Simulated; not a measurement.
# Run report: C2H6B (charge −1), geometry relaxation

System: C2H6B, charge −1.
Method: RKS revPBE-D4/def2-SVP.

It belongs to a series of runs on one base structure; here: end point B relaxed. Figures and captions count atoms from 1; the log counts them from 0 in places.

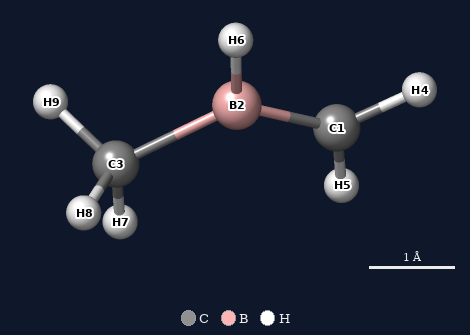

*The input geometry (ball-and-stick view, seen at a tilt; atoms are numbered from 1 in the order of the input).*

Input file
```yaml
crystal:
  periodic: [false, false, false]
  atoms:
    - { symbol: C, position_ang: [-0.82358, 0.76431, -0.97974] }
    - { symbol: B, position_ang: [0.15922, 0.59094, 0.04886] }
    - { symbol: C, position_ang: [1.01362, 1.8308, 0.6782] }
    - { symbol: H, position_ang: [-1.41607, -0.04378, -1.42645] }
    - { symbol: H, position_ang: [-1.09086, 1.72698, -1.43424] }
    - { symbol: H, position_ang: [0.42336, -0.50014, 0.52386] }
    - { symbol: H, position_ang: [0.75026, 2.79354, 0.22977] }
    - { symbol: H, position_ang: [0.85838, 1.93503, 1.7604] }
    - { symbol: H, position_ang: [2.09526, 1.70318, 0.53793] }
total_charge: -1
basis:
  gaussian: { orbitals: def2-SVP }
hamiltonian:
  xc: revpbe
  dispersion: d4
relax:
  f_tol: 0.015
  max_steps: 40
```

Machine: 1 thread of AMD EPYC (Zen 5), 176 GiB of memory available, shared host.

Command:
```bash
dft run input.yaml --threads 1 --pin off --max-ram 2048MiB --backend cpu --events-out ev --progress --plain --runs-dir out
```

The program's output
```
The last accepted step is kept in [file] (removed where the run ends without a failure and the disk answers)
Engine: dft, x86_64-unknown-linux-gnu
Functional definition: revPBE
  parameter kappa = 1.245
  parameter beta = 0.06672455060314922
  exchange = pbe_x(kappa = kappa, mu = beta*pi^2/3)
  correlation = pbe_c(beta = beta)
818 factors; their error is unknown
mean field evaluation 1: about -2838.9541 eV, gradient 4.6e1 eV
mean field evaluation 2: about -2827.0435 eV, gradient 7.4e1 eV
mean field evaluation 4: about -2844.7643 eV, gradient 6.2e0 eV
mean field evaluation 8: about -2844.8724 eV, gradient 7.4e-2 eV
mean field evaluation 16: about -2844.8465 eV, gradient 4.9e-5 eV
mean field -2844.84649891 eV, -104.5461805286 hartree, gradient 4.9e-5 eV, S^2 0.000000; 0 other end points of the search recorded, 0 dependent functions left out
the calculation of the forces begins
reference -2844.84653706 eV, -104.5461819306 hartree; 12, 12 occupied and 60, 60 virtual orbitals, 818 factors
relax step   1: F+E_penalty+E_count = -2845.36555118 eV  Δ(F+E_penalty+E_count) = +0.000e0 eV  max|allowed force component| = 7.601e-1 eV/Å  Δτ_max = 0.0000 Å  (25 SCF iters, accepted)
these checks for a lower state are left out or cut short: starts, cluster_reference, orbital_swaps, neighbouring_geometries, increment
818 factors; their error is unknown
mean field -2844.91383903 eV, -104.5486552325 hartree, gradient 2.7e-5 eV, S^2 0.000000; 0 other end points of the search recorded, 0 dependent functions left out
the calculation of the forces begins
reference -2844.91387728 eV, -104.5486566383 hartree; 12, 12 occupied and 60, 60 virtual orbitals, 818 factors
relax step   2: F+E_penalty+E_count = -2845.42864094 eV  Δ(F+E_penalty+E_count) = -6.309e-2 eV  max|allowed force component| = 2.452e-1 eV/Å  Δτ_max = 0.0302 Å  (30 SCF iters, accepted)
these checks for a lower state are left out or cut short: starts, cluster_reference, orbital_swaps, neighbouring_geometries, increment
818 factors; their error is unknown
mean field -2844.92190685 eV, -104.5489517195 hartree, gradient 9.6e-6 eV, S^2 0.000000; 0 other end points of the search recorded, 0 dependent functions left out
the calculation of the forces begins
reference -2844.92194514 eV, -104.5489531266 hartree; 12, 12 occupied and 60, 60 virtual orbitals, 818 factors
relax step   3: F+E_penalty+E_count = -2845.43559872 eV  Δ(F+E_penalty+E_count) = -6.958e-3 eV  max|allowed force component| = 5.535e-2 eV/Å  Δτ_max = 0.0130 Å  (31 SCF iters, accepted)
these checks for a lower state are left out or cut short: starts, cluster_reference, orbital_swaps, neighbouring_geometries, increment
818 factors; their error is unknown
mean field evaluation 32: about -2844.9485 eV, gradient 4.0e-4 eV
mean field -2844.92193445 eV, -104.5489527338 hartree, gradient 9.6e-6 eV, S^2 0.000000; 0 other end points of the search recorded, 0 dependent functions left out
the calculation of the forces begins
reference -2844.92197275 eV, -104.5489541411 hartree; 12, 12 occupied and 60, 60 virtual orbitals, 818 factors
relax step   4: F+E_penalty+E_count = -2845.43564082 eV  Δ(F+E_penalty+E_count) = -4.209e-5 eV  max|allowed force component| = 1.793e-2 eV/Å  Δτ_max = 0.0076 Å  (31 SCF iters, accepted)
these checks for a lower state are left out or cut short: starts, cluster_reference, orbital_swaps, neighbouring_geometries, increment
818 factors; their error is unknown
mean field -2844.92191668 eV, -104.5489520805 hartree, gradient 1.0e-5 eV, S^2 0.000000; 0 other end points of the search recorded, 0 dependent functions left out
the calculation of the forces begins
reference -2844.92195497 eV, -104.5489534877 hartree; 12, 12 occupied and 60, 60 virtual orbitals, 818 factors
relax step   5: F+E_penalty+E_count = -2845.43572885 eV  Δ(F+E_penalty+E_count) = -8.804e-5 eV  max|allowed force component| = 8.167e-4 eV/Å  Δτ_max = 0.0052 Å  (23 SCF iters, accepted)
```

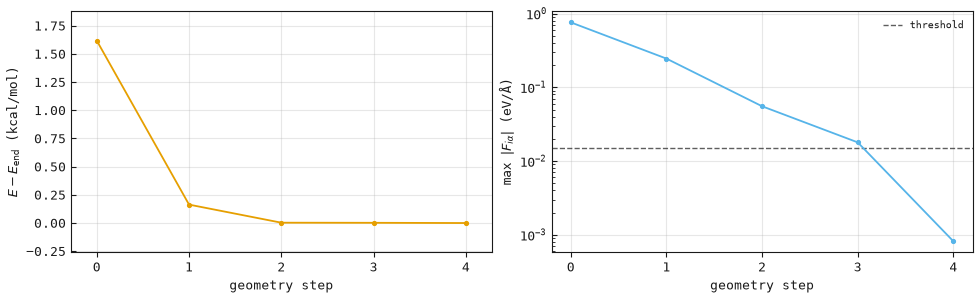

*Progress of the relaxation, step by step (the first geometry is step 0 here and step 1 in the log).*

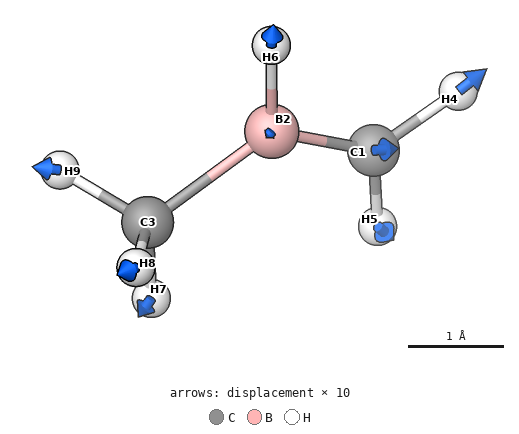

*The starting structure with the displacements as blue arrows, magnified 10 times (ball-and-stick view, seen at a tilt). The two geometries are laid on each other by the best rigid fit.*

The energy falls by 1.62 kcal/mol in 4 geometry steps. Largest force component: 0.76 eV/Å at the start, 0.00082 eV/Å at the end. The largest move after the best rigid fit is that of H4, 0.040 Å. Largest moves by element: H 0.040 Å, C 0.033 Å, B 0.010 Å. Distances before and after: B2–H6 1.219 → 1.255 Å, C1–B2 1.433 → 1.467 Å, C3–H7 1.094 → 1.117 Å, C3–H8 1.098 → 1.120 Å. (Atoms are counted from 1 in the order of the input.)

```
818 factors; their error is unknown
mean field -2844.92191668 eV, -104.5489520805 hartree, gradient 1.2e-5 eV, S^2 0.000000; 1 other end points of the search recorded, 0 dependent functions left out
the calculation of the forces begins
reference -2844.92195497 eV, -104.5489534877 hartree; 12, 12 occupied and 60, 60 virtual orbitals, 818 factors
Total energy: -2845.43576714 eV, -104.5678357369 hartree
Atom 0 at    -0.846736     0.759874    -1.002406 Å, force     0.000198     0.000149     0.000743 eV/Å
Atom 1 at     0.162728     0.600515     0.050125 Å, force    -0.000817     0.000351    -0.000722 eV/Å
Atom 2 at     1.018777     1.833388     0.682977 Å, force    -0.000597     0.000199    -0.000242 eV/Å
Atom 3 at    -1.435967    -0.075311    -1.440593 Å, force     0.000034     0.000233     0.000155 eV/Å
Atom 4 at    -1.110573     1.743404    -1.455859 Å, force     0.000302    -0.000200    -0.000323 eV/Å
Atom 5 at     0.428065    -0.527582     0.533008 Å, force     0.000384    -0.000729     0.000224 eV/Å
Atom 6 at     0.756805     2.819934     0.229827 Å, force     0.000673    -0.000517     0.000352 eV/Å
Atom 7 at     0.872681     1.940855     1.788091 Å, force    -0.000431     0.000025     0.000416 eV/Å
Atom 8 at     2.123811     1.705782     0.553419 Å, force     0.000252     0.000489    -0.000602 eV/Å
Dipole moment:     0.233789     0.427268     0.155716 e Å
```

Trajectory as extended XYZ (Å, eV, eV/Å), 5 frames, from step=1 to step=5
```
9
Properties=species:S:1:pos:R:3:forces:R:3 step=1 energy=-2845.36555
C    -0.8236    0.7643   -0.9797   -0.6546  -0.0356  -0.6571
B     0.1592    0.5909    0.0489    0.7601   0.5565   0.6632
C     1.0136    1.8308    0.6782   -0.3757  -0.5749  -0.2647
H    -1.4161   -0.0438   -1.4264   -0.2563  -0.4601  -0.1719
H    -1.0909    1.7270   -1.4342   -0.0587   0.5592  -0.1653
H     0.4234   -0.5001    0.5239    0.1341  -0.6472   0.2594
H     0.7503    2.7935    0.2298   -0.1899   0.6246  -0.3130
H     0.8584    1.9350    1.7604   -0.0302   0.0536   0.6707
H     2.0953    1.7032    0.5379    0.6713  -0.0761  -0.0213
9
Properties=species:S:1:pos:R:3:forces:R:3 step=2 energy=-2845.42864
C    -0.8402    0.7609   -0.9966   -0.2127  -0.0287  -0.2072
B     0.1614    0.5978    0.0494    0.2411   0.2452   0.1977
C     1.0204    1.8344    0.6845   -0.1886  -0.2336  -0.1442
H    -1.4326   -0.0656   -1.4391   -0.0420  -0.1213  -0.0199
H    -1.1093    1.7362   -1.4534    0.0040   0.1633  -0.0288
H     0.4288   -0.5147    0.5321    0.0358  -0.2334   0.0796
H     0.7545    2.8113    0.2298   -0.0353   0.1915  -0.0729
H     0.8693    1.9374    1.7822   -0.0029   0.0273   0.1979
H     2.1173    1.7033    0.5497    0.2006  -0.0103  -0.0024
9
Properties=species:S:1:pos:R:3:forces:R:3 step=3 energy=-2845.43560
C    -0.8470    0.7602   -1.0009   -0.0246  -0.0084  -0.0348
B     0.1627    0.5998    0.0506    0.0197   0.0458   0.0138
C     1.0194    1.8351    0.6835   -0.0284  -0.0554  -0.0203
H    -1.4366   -0.0745   -1.4408    0.0083   0.0006   0.0094
H    -1.1100    1.7422   -1.4587    0.0077   0.0000   0.0152
H     0.4286   -0.5277    0.5335    0.0003  -0.0047   0.0040
H     0.7563    2.8213    0.2307    0.0018   0.0026   0.0016
H     0.8729    1.9392    1.7885    0.0039   0.0104   0.0086
H     2.1235    1.7053    0.5522    0.0112   0.0091   0.0026
9
Properties=species:S:1:pos:R:3:forces:R:3 step=4 energy=-2845.43564
C    -0.8445    0.7594   -1.0050   -0.0179   0.0030   0.0121
B     0.1626    0.6007    0.0501    0.0078   0.0026  -0.0041
C     1.0195    1.8336    0.6832   -0.0104  -0.0077  -0.0013
H    -1.4352   -0.0756   -1.4420    0.0057   0.0031   0.0038
H    -1.1151    1.7437   -1.4533    0.0139  -0.0057  -0.0047
H     0.4275   -0.5271    0.5343    0.0013   0.0003  -0.0055
H     0.7581    2.8198    0.2289    0.0026   0.0013   0.0021
H     0.8722    1.9414    1.7882    0.0017   0.0017  -0.0024
H     2.1245    1.7048    0.5543   -0.0046   0.0015  -0.0001
9
Properties=species:S:1:pos:R:3:forces:R:3 step=5 energy=-2845.43573
C    -0.8467    0.7599   -1.0024    0.0002   0.0001   0.0007
B     0.1627    0.6005    0.0501   -0.0008   0.0004  -0.0007
C     1.0188    1.8334    0.6830   -0.0006   0.0002  -0.0002
H    -1.4360   -0.0753   -1.4406    0.0000   0.0002   0.0002
H    -1.1106    1.7434   -1.4559    0.0003  -0.0002  -0.0003
H     0.4281   -0.5276    0.5330    0.0004  -0.0007   0.0002
H     0.7568    2.8199    0.2298    0.0007  -0.0005   0.0004
H     0.8727    1.9409    1.7881   -0.0004   0.0000   0.0004
H     2.1238    1.7058    0.5534    0.0003   0.0005  -0.0006
```

Key numbers

- outcome: converged
- total energy: −2845.4358 eV
- mean-field energy: −2844.9220 eV
- largest force (length of the vector) at the end: 0.001 eV/Å
- wall time: 4.2 s
- peak memory: 0.13 GiB
